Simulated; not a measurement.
## Electronic structure of ClFH$_{2}$Si in real space

```yaml
atoms:
  - { symbol: Si, position_ang: [0.0104, -0.0176, 0.0119] }
  - { symbol: Cl, position_ang: [0.0036, -0.0062, 2.0849] }
  - { symbol: H, position_ang: [1.4260, 0.0297, -0.4681] }
  - { symbol: F, position_ang: [-0.7616, 1.3198, -0.5324] }
  - { symbol: H, position_ang: [-0.7383, -1.2198, -0.4683] }
```

All numbers below come from RKS revPBE/def2-SVP.

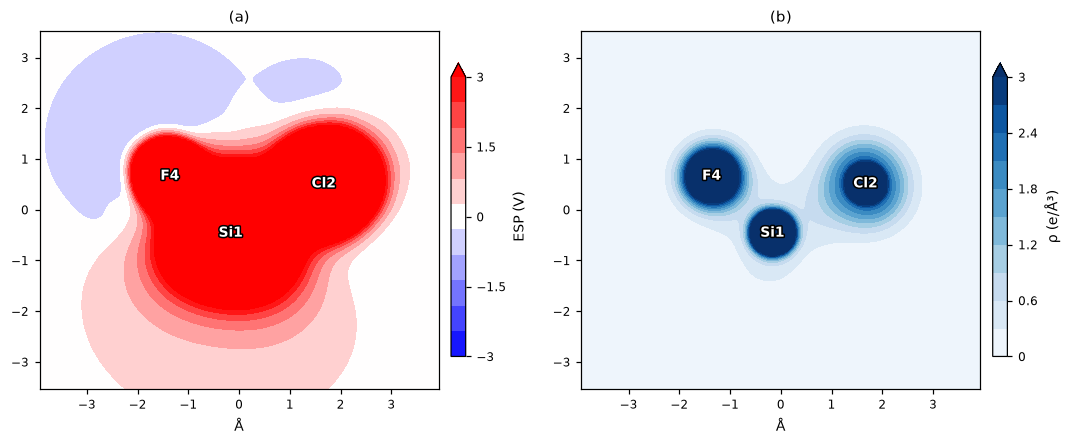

Figure 1. (a) electrostatic potential; (b) total electron density on the plane of atoms Cl2, Si1 and F4.

Q: Read the bonding off the picture.

A:
- The plane passes through Si, Cl and F nuclei.
- Si–F (1.64 Å): the density is about 0.98 e/Å³ at the midpoint.
- Si–Cl (2.07 Å): the density is about 0.83 e/Å³ at the midpoint.
- In this plane, outside the dense part of the molecule, the potential is most negative (−0.8 V) near F4.

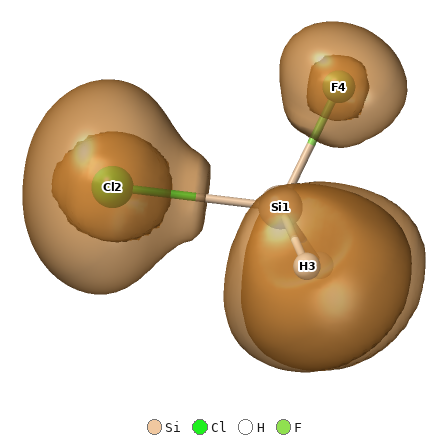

Figure 2. Isosurface of the electron localisation function at 0.75 (orange), seen across its widest extent. Only the valence region is drawn (cores and ρ < 0.01 e/Å³ removed).

Q: Identify the bonds, lone pairs and shells in this picture.

A: The surface consists of two regions around hydrogen nuclei, one region on Cl in which the atom's valence shell and bonds are merged and one region wrapped around F (its lone pairs, merged into a ring or cap).


Si–F (1.64 Å): the ELF peaks at about 0.85 in the valence shell of F, 0.6 Å from its nucleus, and is about 0.50 at the midpoint. Si–Cl (2.07 Å): the ELF peaks at about 0.90 between the atoms, as expected for a polar covalent bond.

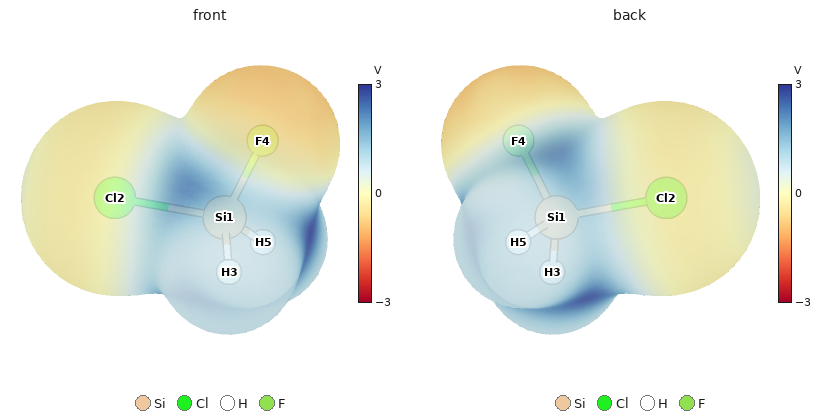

Figure 3. The electrostatic potential painted on the density surface at 0.004 e/bohr³, seen from the front and from behind; red is negative and blue positive.

Q: Where is the surface potential most negative and most positive?

A: The most negative region (about −0.8 V, or −18 kcal/mol for a unit charge) lies over F4, the most positive (about +2.7 V, or +62 kcal/mol for a unit charge) over Si1. Cl2 shows a σ-hole: about +0.3 V, or +7 kcal/mol for a unit charge at the tip opposite its bond, against about −0.2 V on its flanks.

Timing: the revPBE/def2-SVP relaxation behind this (5 atoms in its input) took 3.7 s of wall time on one thread of Intel Xeon 6975P-C (Granite Rapids), with a peak memory of 0.14 GiB. The command was `dft run input.yaml --threads 1 --pin off --max-ram 2048MiB --backend cpu --events-out ev --progress --plain --runs-dir out`. The host was shared, and the program was a development build.
